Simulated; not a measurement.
# YTl2: candidate structures, part 2 of 3

2 trial structures of YTl2 are relaxed, then compared.

DFT PBE, scalar-relativistic, plane waves, PAW. Earlier steps stand in the parts before.

## Step 6: Coarse relaxation (candidate B)

input.yaml

```yaml
crystal:
  lattice:
    - [0.0, 3.4636188136, 3.4636188136]
    - [3.4636188136, 0.0, 3.4636188136]
    - [3.4636188136, 3.4636188136, 0.0]
  atoms:
    - { symbol: "Y", position: [0.0, 0.0, 0.0] }
    - { symbol: Tl, position: [0.25, 0.25, 0.25] }
    - { symbol: Tl, position: [0.75, 0.75, 0.75] }
basis:
  ecutwfc: 420
kpoints:
  mp_grid: { grid: [4, 4, 4] }
hamiltonian:
  xc: pbe
scf:
  occupations: { method: gaussian, width: 0.1 }
  lower_state_search: "off"
output:
  forces: true
  stress: true
  eigenvalues: true
relax:
  adjacent_minimum: "off"
  f_tol: 0.04
  max_steps: 70
  cell: { stress_tol: 0.4 }
```

Launch:

```
dft run input.yaml --threads 1 --pin off --max-ram 2560MiB --backend cpu --events-out ev --progress --plain --runs-dir out
```

What it wrote:

```text
Warning: RAYON_NUM_THREADS=1 ignored (pool sized by the plan → 1); use --threads N
Engine: dft, aarch64-unknown-linux-gnu
Pseudopotentials: kind: paw
Pseudopotential: Y, paw, valence charge 11, recommended cutoff 420 eV (normal), Y.paw
Pseudopotential: Tl, paw, valence charge 13, recommended cutoff 420 eV (normal), Tl.paw
Functional definition: PBE
  parameter kappa = 0.804
  parameter beta = 0.06672455060314922
  exchange = pbe_x(kappa = kappa, mu = beta*pi^2/3)
  correlation = pbe_c(beta = beta)
Crystal: 3 atoms, lattice volume = 83.104 Å³
Basis set: ecut = 420 eV, 1639 PW (Γ), exchange–correlation on 72×72×72 points (8 copies of the dense FFT grid, shifted against one another)
Bands: 23, of which v1, the nominal top of the filled ones, is band 19 counted from 1 (18 counted from 0)
Symmetry: 48 space group operations
Space group: Fm-3m (ITA 225), of the structure as read, at distance tolerance 4.4e-5 Å
k-points: 8 of 64
Non-local potential: Y, projectors of the file, l = 0: 3, l = 1: 2, l = 2: 2, l = 3: 1
Non-local potential: Tl, projectors of the file, l = 0: 2, l = 1: 2, l = 2: 2, l = 3: 1
PAW form: soft (Blöchl's): semilocal exchange-correlation on the pseudo side does not see the compensation charge
PAW one-centre angular grid: Y, 590 points (default); XC on 64 Gauss nodes
PAW one-centre angular grid: Tl, 590 points (default); XC on 64 Gauss nodes
Initial density: superposition of atomic densities (neutral atoms: chi_scale 0, normalization atom), corrected by the library's trained network
Initial wavefunctions: pseudopotential atomic-orbital guess
Functional: x = pbe(κ = 0.804, μ = 0.2195149727645171), c = pbe(β = 0.06672455060314922)
SCF iter   1: F=—  HF=-26736.679809 eV  |F-HF|=—  |Δ(HF+E_count)|=         —  Δρ=1.51e-3  dr2=2.73e-3  ethr=1.77e-3  ⟨swp⟩=5.9  Hψ=795  notcnv=0
preconditioner: auto → LDOS  [insulator: Δε(μ)=0.567 eV  Ē_g=13.546 eV  σ=0.100 eV  W_gap=0.60  n_scr=14 (ndim 8)  ℏωp=24.1 eV  f_vac=0.025  D(μ)=4.99/eV (n_scr^D=58)  ε∞_Penn≈4.2  β→1.0]
SCF iter   2: F=—  HF=-26736.684788 eV  |F-HF|=—  |Δ(HF+E_count)|=   4.98e-3  Δρ=8.97e-4  dr2=7.11e-4  ethr=7.38e-6  ⟨swp⟩=2.2  Hψ=389  notcnv=0
SCF iter   3: F=—  HF=-26736.684936 eV  |F-HF|=—  |Δ(HF+E_count)|=   1.48e-4  Δρ=4.22e-4  dr2=2.04e-4  ethr=1.92e-6  ⟨swp⟩=2.0  Hψ=298  notcnv=0
SCF iter   4: F=—  HF=-26736.684931 eV  |F-HF|=—  |Δ(HF+E_count)|=   4.65e-6  Δρ=9.75e-5  dr2=1.48e-5  ethr=5.51e-7  ⟨swp⟩=2.0  Hψ=298  notcnv=0
SCF iter   5: F=—  HF=-26736.684940 eV  |F-HF|=—  |Δ(HF+E_count)|=   8.94e-6  Δρ=2.73e-5  dr2=1.58e-6  ethr=4.01e-8  ⟨swp⟩=2.2  Hψ=286  notcnv=0
SCF iter   6: F=—  HF=-26736.684940 eV  |F-HF|=—  |Δ(HF+E_count)|=   2.29e-7  Δρ=1.31e-5  dr2=2.31e-7  ethr=4.26e-9  ⟨swp⟩=2.0  Hψ=323  notcnv=0
SCF iter   7: F=-26736.684940 eV  HF=-26736.684940 eV  |F-HF|=3.25e-8  |Δ(HF+E_count)|=   2.41e-8  Δρ=5.47e-6  dr2=5.13e-8  ethr=2.70e-10  ⟨swp⟩=5.2  Hψ=630  notcnv=0
SCF 1 converged in 7 iterations: F = -26736.684940 eV  dr2 = 5.13e-8
relax step   1: F+E_penalty+E_count = -26736.68494006 eV  Δ(F+E_penalty+E_count) = +0.000e0 eV  max|allowed force component| = 1.542e-17 eV/Å  Δτ_max = 0.0000 Å  P = +8.231 GPa  Ω = 83.104 Å³  (7 SCF iters, dr2 threshold 1.00e-7 eV, accepted)
Crystal: 3 atoms, lattice volume = 95.860 Å³
Basis set: ecut = 420 eV, 1893 PW (Γ), exchange–correlation on 72×72×72 points (8 copies of the dense FFT grid, shifted against one another)
Initial density: handed on by an earlier stage of this run
Initial wavefunctions: those handed on with the density
iter 1 solved again at ethr=4.29e-4 eV; its pass at ethr=3.10e-3 eV (dr2=1.59e-1 eV) is discarded
SCF iter   1: F=—  HF=-26737.057436 eV  |F-HF|=—  |Δ(HF+E_count)|=         —  Δρ=7.92e-3  dr2=1.60e-1  ethr=4.29e-4  ⟨swp⟩=1.0  Hψ=982  notcnv=0
preconditioner: auto → LDOS  [insulator: Δε(μ)=0.267 eV  Ē_g=13.345 eV  σ=0.100 eV  W_gap=0.83  n_scr=14 (ndim 8)  ℏωp=22.4 eV  f_vac=0.036  D(μ)=1.38/eV (n_scr^D=8)  ε∞_Penn≈3.8  β→1.0]
SCF iter   2: F=—  HF=-26737.010020 eV  |F-HF|=—  |Δ(HF+E_count)|=   4.74e-2  Δρ=4.70e-3  dr2=1.92e-2  ethr=4.29e-4  ⟨swp⟩=2.4  Hψ=340  notcnv=0
SCF iter   3: F=—  HF=-26737.005610 eV  |F-HF|=—  |Δ(HF+E_count)|=   4.41e-3  Δρ=1.48e-3  dr2=2.92e-3  ethr=5.19e-5  ⟨swp⟩=2.0  Hψ=308  notcnv=0
SCF iter   4: F=—  HF=-26737.004704 eV  |F-HF|=—  |Δ(HF+E_count)|=   9.05e-4  Δρ=3.21e-4  dr2=1.86e-4  ethr=7.90e-6  ⟨swp⟩=2.0  Hψ=295  notcnv=0
SCF iter   5: F=—  HF=-26737.004654 eV  |F-HF|=—  |Δ(HF+E_count)|=   4.98e-5  Δρ=4.58e-5  dr2=2.40e-6  ethr=5.02e-7  ⟨swp⟩=2.4  Hψ=299  notcnv=0
SCF iter   6: F=-26737.004654 eV  HF=-26737.004654 eV  |F-HF|=2.24e-8  |Δ(HF+E_count)|=   1.57e-7  Δρ=5.15e-6  dr2=2.02e-8  ethr=8.11e-10  ⟨swp⟩=6.6  Hψ=857  notcnv=0
SCF 2 converged in 6 iterations: F = -26737.004654 eV  dr2 = 2.02e-8
relax step   2: F+E_penalty+E_count = -26737.00465409 eV  Δ(F+E_penalty+E_count) = -3.197e-1 eV  max|allowed force component| = 3.084e-17 eV/Å  Δτ_max = 0.0000 Å  P = +0.680 GPa  Ω = 95.860 Å³  energy of the carried Pulay correction = -2.453e-3 eV  (6 SCF iters, dr2 threshold 3.00e-7 eV, accepted)
Crystal: 3 atoms, lattice volume = 97.203 Å³
Basis set: ecut = 420 eV, 1917 PW (Γ), exchange–correlation on 72×72×72 points (8 copies of the dense FFT grid, shifted against one another)
iter 1 solved again at ethr=2.46e-6 eV; its pass at ethr=3.10e-3 eV (dr2=9.10e-4 eV) is discarded
SCF iter   1: F=—  HF=-26737.008136 eV  |F-HF|=—  |Δ(HF+E_count)|=         —  Δρ=6.32e-4  dr2=1.01e-3  ethr=2.46e-6  ⟨swp⟩=2.0  Hψ=954  notcnv=0
preconditioner: auto → LDOS  [insulator: Δε(μ)=0.229 eV  Ē_g=10.635 eV  σ=0.100 eV  W_gap=0.81  n_scr=14 (ndim 8)  ℏωp=20.3 eV  f_vac=0.027  D(μ)=1.52/eV (n_scr^D=8)  ε∞_Penn≈4.6  β→1.0]
SCF iter   2: F=—  HF=-26737.007847 eV  |F-HF|=—  |Δ(HF+E_count)|=   2.89e-4  Δρ=3.84e-4  dr2=1.24e-4  ethr=2.46e-6  ⟨swp⟩=2.0  Hψ=302  notcnv=0
SCF iter   3: F=—  HF=-26737.007826 eV  |F-HF|=—  |Δ(HF+E_count)|=   2.15e-5  Δρ=1.18e-4  dr2=1.76e-5  ethr=3.34e-7  ⟨swp⟩=2.0  Hψ=300  notcnv=0
SCF iter   4: F=—  HF=-26737.007821 eV  |F-HF|=—  |Δ(HF+E_count)|=   5.51e-6  Δρ=2.59e-5  dr2=1.16e-6  ethr=4.77e-8  ⟨swp⟩=2.0  Hψ=294  notcnv=0
SCF iter   5: F=-26737.007820 eV  HF=-26737.007820 eV  |F-HF|=6.75e-9  |Δ(HF+E_count)|=   2.32e-7  Δρ=3.59e-6  dr2=1.51e-8  ethr=8.11e-10  ⟨swp⟩=5.6  Hψ=782  notcnv=0
SCF 3 converged in 5 iterations: F = -26737.007820 eV  dr2 = 1.51e-8
relax step   3: F+E_penalty+E_count = -26737.00782026 eV  Δ(F+E_penalty+E_count) = -3.166e-3 eV  max|allowed force component| = 8.250e-17 eV/Å  Δτ_max = 0.0000 Å  P = +0.136 GPa  Ω = 97.203 Å³  energy of the carried Pulay correction = -2.680e-3 eV  (5 SCF iters, dr2 threshold 3.00e-7 eV, accepted)
Initial wavefunctions: pseudopotential atomic-orbital guess (no wavefunctions were taken with the density)
iter 1 solved again at ethr=3.13e-8 eV; its pass at ethr=3.10e-3 eV (dr2=1.16e-5 eV) is discarded
SCF iter   1: F=—  HF=-26737.009685 eV  |F-HF|=—  |Δ(HF+E_count)|=         —  Δρ=1.80e-4  dr2=6.04e-6  ethr=3.13e-8  ⟨swp⟩=3.5  Hψ=1362  notcnv=0
preconditioner: auto → LDOS  [insulator: Δε(μ)=0.224 eV  Ē_g=10.608 eV  σ=0.100 eV  W_gap=0.81  n_scr=14 (ndim 8)  ℏωp=20.3 eV  f_vac=0.026  D(μ)=1.55/eV (n_scr^D=8)  ε∞_Penn≈4.7  β→1.0]
SCF iter   2: F=—  HF=-26737.009744 eV  |F-HF|=—  |Δ(HF+E_count)|=   5.88e-5  Δρ=6.39e-5  dr2=3.35e-6  ethr=1.63e-8  ⟨swp⟩=2.0  Hψ=300  notcnv=0
SCF iter   3: F=—  HF=-26737.009743 eV  |F-HF|=—  |Δ(HF+E_count)|=   6.42e-7  Δρ=1.13e-5  dr2=4.32e-8  ethr=9.05e-9  ⟨swp⟩=2.0  Hψ=284  notcnv=0
SCF iter   4: F=-26737.009744 eV  HF=-26737.009744 eV  |F-HF|=2.69e-9  |Δ(HF+E_count)|=   1.99e-7  Δρ=1.22e-6  dr2=2.82e-10  ethr=5.19e-12  ⟨swp⟩=3.2  Hψ=713  notcnv=0
SCF 4 converged in 4 iterations: F = -26737.009744 eV  dr2 = 2.82e-10
relax step   4: F+E_penalty+E_count = -26737.00974363 eV  Δ(F+E_penalty+E_count) = -1.923e-3 eV  max|allowed force component| = 1.149e-16 eV/Å  Δτ_max = 0.0000 Å  P = +0.117 GPa  Ω = 97.203 Å³  stress off target by 1.17e-1 GPa  SCF on the basis re-selected at this cell (its energy is not comparable with the rows above)  (4 SCF iters)
basis re-selected at this cell: Δ(F+E_penalty+E_count) = -1.923e-3 eV, ΔP = -0.019 GPa vs the last step (what re-selecting the basis moved, of the pressure what is left beyond the Pulay correction that the steps carried, after the strain that the cell walked since its last selection, with what the two solves' SCF thresholds leave and, on support functions, any second-order correction that the steps lacked; it is no measure of the basis error at this ecutwfc). This SCF's stress stands 1.17e-1 GPa from its target on what of the cell is left free (relax.cell.stress_tol is 4.00e-1 GPa) and its largest allowed force component is 1.15e-16 eV/Å (relax.f_tol is 4.00e-2 eV/Å): within both
SCF converged after 4 iterations
Free energy (F): -26737.009744 eV
Harris-Foulkes:  -26737.009744 eV  (|F-HF|=2.69e-9)
Internal energy: -26737.001971 eV  (E = F + TS)
E sigma→0 (E₀):  -26737.005857 eV
Entropy (-TS):   -0.007773 eV (-2.591 meV/atom)
Fermi energy:    8.786050 eV
--- Per-component energies (eV) ---
  E_band       = -156.813507
  E_kinetic    = 972.830245
  E_local      = -2695.219413  (includes V_loc(G=0)·N_el)
  E_nonlocal   = 682.955685
  E_hartree    = 983.349702
  E_xc         = -633.696373
  E_vxc        = -482.376292  (∫ρ·V_xc dr)
  E_paw        = -23155.451276  (= ΣΔE_a)
  E_vpaw       = -601.703747  (= ΣTr[D̂ρ^β])
  E_aug_tail   = 0.000073  (compensation charges beyond the density's cutoff)
  E_ewald      = -2891.770615
  E_smearing   = -0.007773  (= −TS)
  E_closure    = 0.000000  (closes the sum)
  Σ components = -26737.009744   (vs F -26737.009744, Δ=0.00e0)
--- Forces (eV/Å), atoms counted from 1 ---
  atom   1  Y     -0.00000000    -0.00000000     0.00000000
  atom   2  Tl     0.00000000     0.00000000     0.00000000
  atom   3  Tl    -0.00000000    -0.00000000    -0.00000000
  max |Σ_I F_I| component: 1.39e-17 eV/Å
--- Stress (GPa, compression-positive) ---
        0.116643      -0.000000      -0.000000
       -0.000000       0.116643      -0.000000
       -0.000000       0.000000       0.116643
  P = ⅓ Tr σ = 0.1166 GPa (1.166 kbar)
--- Band table (eV; the first three rows and the last of 8) ---
  k-point 0: bands = ["-34.4333", "-14.4448", "-14.4448", "-14.4448", "-2.7601", "-2.7601", "-2.6179", "-2.6179", "-2.6179", "-2.4315", "-2.4315", "-2.4315", "-2.2251", "-2.2251", "0.4010", "5.3712", "7.6406", "7.6406", "7.6406", "10.6719", "10.6719", "13.1255", "13.1255"]
  k-point 1: bands = ["-34.4330", "-14.4509", "-14.4451", "-14.4451", "-2.6846", "-2.6846", "-2.6244", "-2.5938", "-2.5938", "-2.4581", "-2.4581", "-2.4493", "-2.3089", "-2.3089", "0.9459", "3.9924", "8.0025", "8.0025", "9.3747", "10.1905", "10.1905", "10.7369", "12.3878"]
  k-point 2: bands = ["-34.4328", "-14.4570", "-14.4454", "-14.4454", "-2.5698", "-2.5490", "-2.5490", "-2.5307", "-2.5074", "-2.5074", "-2.5059", "-2.5059", "-2.4933", "-2.4933", "2.0674", "2.5900", "8.3622", "8.3622", "9.2317", "10.3059", "10.5274", "10.5274", "10.7959"]
  k-point 7: bands = ["-34.4327", "-14.4528", "-14.4528", "-14.4465", "-2.6464", "-2.6464", "-2.6257", "-2.5896", "-2.5245", "-2.5245", "-2.4959", "-2.4597", "-2.3672", "-2.3672", "2.7910", "2.7910", "6.5797", "6.8737", "9.5140", "9.5140", "10.3152", "10.7371", "11.5675"]
--- Relaxed structure (3 steps of the walk, 3 accepted, 1 SCFs on fresh bases) ---
  F+E_penalty+E_count = -26737.00974363 eV   max|allowed force component| = 1.149e-16 eV/Å   (the final SCF, on the basis selected at the relaxed cell)
  cell:  # Å, volume = 97.2028 Å³
    - [1.2642891856622183e-33, 3.649355775879353, 3.649355775879353]
    - [3.649355775879353, 2.675070317270186e-34, 3.649355775879353]
    - [3.649355775879353, 3.649355775879353, -4.553988754400433e-34]
  atoms:
    - { symbol: Y, position: [-1.303231836434665e-35, 2.423045858852599e-35, 1.7859102943734298e-35] }
    - { symbol: Tl, position: [0.25, 0.25, 0.25] }
    - { symbol: Tl, position: [0.75, 0.75, 0.75] }
```

Run time: 5.7 s. Hardware: 1 thread of Arm Neoverse V1, shared host; peak memory 0.34 GiB.

Relaxation path:

| step | E - E(step 1) (eV/cell) | largest force component (eV/Å) | pressure (GPa) | volume (Å³) |
| --- | --- | --- | --- | --- |
| 1 | 0.0000 | 0.0000 | 8.23 | 83.10 |
| 2 | -0.3197 | 0.0000 | 0.68 | 95.86 |
| 3 | -0.3229 | 0.0000 | 0.14 | 97.20 |
| 4 | -0.3248 | 0.0000 | 0.12 | 97.20 |

Step 1 is the start. Step 4 repeats the geometry before it on a plane-wave basis chosen anew for that cell, so its energy need not be comparable with the rows above.

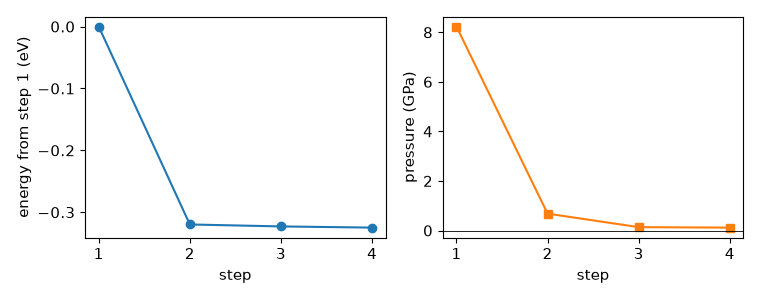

Energy and pressure along the relaxation.

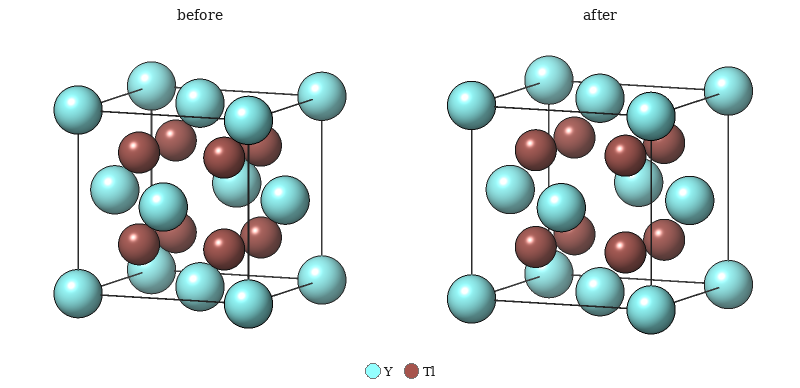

Before and after, at one scale.

Lengths and angles in the start's conventional setting:

|  | before | after | change |
| --- | --- | --- | --- |
| a (Å) | 6.927 | 7.299 | +5.4 % |
| b (Å) | 6.927 | 7.299 | +5.4 % |
| c (Å) | 6.927 | 7.299 | +5.4 % |
| volume (Å³/atom) | 27.70 | 32.40 | +17.0 % |
| shortest distance (Å) | 3.000 | 3.160 | +5.4 % |
| space group (0.01 Å) | Fm-3m | Fm-3m | same |

Forces and stress were held to the start's 48 operations: a distortion of lower symmetry was not tested.

## Step 7: The relaxation (candidate B)

input.yaml

```yaml
crystal:
  lattice:
    - [0.0, 3.6493557759, 3.6493557759]
    - [3.6493557759, 0.0, 3.6493557759]
    - [3.6493557759, 3.6493557759, 0.0]
  atoms:
    - { symbol: "Y", position: [0.0, 0.0, 0.0] }
    - { symbol: Tl, position: [0.25, 0.25, 0.25] }
    - { symbol: Tl, position: [0.75, 0.75, 0.75] }
basis:
  ecutwfc: 420
kpoints:
  mp_grid: { grid: [12, 12, 12] }
hamiltonian:
  xc: pbe
scf:
  occupations: { method: gaussian, width: 0.1 }
output:
  forces: true
  stress: true
  eigenvalues: true
relax:
  adjacent_minimum: "off"
  f_tol: 0.01
  max_steps: 80
  cell: { stress_tol: 0.05 }
```

Launch:

```
dft run input.yaml --threads 1 --pin off --max-ram 2560MiB --backend cpu --events-out ev --progress --plain --runs-dir out
```

What it wrote, shortened:

```text
Warning: RAYON_NUM_THREADS=1 ignored (pool sized by the plan → 1); use --threads N
[...]
[... 4 set-up lines as earlier in the session ...]
[...]
Crystal: 3 atoms, lattice volume = 97.203 Å³
[...]
  cell:  # Å, volume = 96.5863 Å³
    - [-1.4967655346630795e-34, 3.6416249961818377, 3.6416249961818377]
    - [3.6416249961818377, 0.0, 3.6416249961818377]
    - [3.6416249961818377, 3.6416249961818377, 3.0890692949429513e-34]
  atoms:
    - { symbol: Y, position: [-3.243433958411686e-35, 3.6465726425080536e-35, 2.8036463030338303e-35] }
    - { symbol: Tl, position: [0.24999999999999997, 0.24999999999999997, 0.24999999999999997] }
    - { symbol: Tl, position: [0.7499999999999999, 0.7499999999999999, 0.7499999999999999] }
```

Run time: 29 s. Hardware: 1 thread of Arm Neoverse V1, shared host; peak memory 0.45 GiB.

Step by step:

```csv
step,energy from step 1 (eV/cell),largest force component (eV/Å),pressure (GPa),volume (Å³)
1,0.0000,0.0000,-0.22,97.20
2,-0.0005,0.0000,0.01,96.59
3,-0.0004,0.0000,0.01,96.59
```

Step 1 is the start. Step 3 repeats the geometry before it on a plane-wave basis chosen anew for that cell, so its energy need not be comparable with the rows above.

Lengths and angles in the start's conventional setting:

|  | before | after | change |
| --- | --- | --- | --- |
| a (Å) | 7.299 | 7.283 | -0.2 % |
| b (Å) | 7.299 | 7.283 | -0.2 % |
| c (Å) | 7.299 | 7.283 | -0.2 % |
| volume (Å³/atom) | 32.40 | 32.20 | -0.6 % |
| shortest distance (Å) | 3.160 | 3.154 | -0.2 % |
| space group (0.01 Å) | Fm-3m | Fm-3m | same |

Forces and stress were held to the start's 48 operations: a distortion of lower symmetry was not tested.

## Step 8: Reference for the rattle test (candidate B)

input.yaml

```yaml
crystal:
  lattice:
    - [-3.6416249962, 0.0, -3.6416249962]
    - [-3.6416249962, -3.6416249962, 0.0]
    - [-7.2832499924, 3.6416249962, 3.6416249962]
  atoms:
    - { symbol: "Y", position: [0.5, 0.5, 0.5] }
    - { symbol: "Y", position: [1.0, 1.0, 0.0] }
    - { symbol: Tl, position: [0.625, 0.625, 0.125] }
    - { symbol: Tl, position: [0.125, 0.125, 0.625] }
    - { symbol: Tl, position: [0.875, 0.875, 0.375] }
    - { symbol: Tl, position: [0.375, 0.375, 0.875] }
basis:
  ecutwfc: 420
kpoints:
  mp_grid: { grid: [6, 6, 6] }
hamiltonian:
  xc: pbe
scf:
  occupations: { method: gaussian, width: 0.1 }
output:
  forces: true
  stress: true
  eigenvalues: true
```

Launch:

```
dft run input.yaml --threads 1 --pin off --max-ram 2560MiB --backend cpu --events-out ev --progress --plain --runs-dir out
```

What it wrote, shortened:

```text
Warning: RAYON_NUM_THREADS=1 ignored (pool sized by the plan → 1); use --threads N
[...]
[... 4 set-up lines as earlier in the session ...]
[...]
Crystal: 6 atoms, lattice volume = 193.173 Å³
[...]
  atom   3  Tl    -0.00487369     0.00487369     0.00487369
  atom   4  Tl    -0.00487369     0.00487369     0.00487369
  atom   5  Tl     0.00487369    -0.00487369    -0.00487369
  atom   6  Tl     0.00487369    -0.00487369    -0.00487369
[...]
--- Stress (GPa, compression-positive) ---
        0.018949       0.072455       0.072455
        0.072455       0.018949      -0.072455
        0.072455      -0.072455       0.018949
  P = ⅓ Tr σ = 0.0189 GPa (0.189 kbar)
--- Band table (eV; the first three rows and the last of 32) ---
[...]
```

Wall time 14 s (1 thread of Arm Neoverse V1, shared host); peak memory 0.52 GiB.

The cell is 2 times the relaxed one, so that distortions of longer period can show.

(Continued in part 3 of 3.)
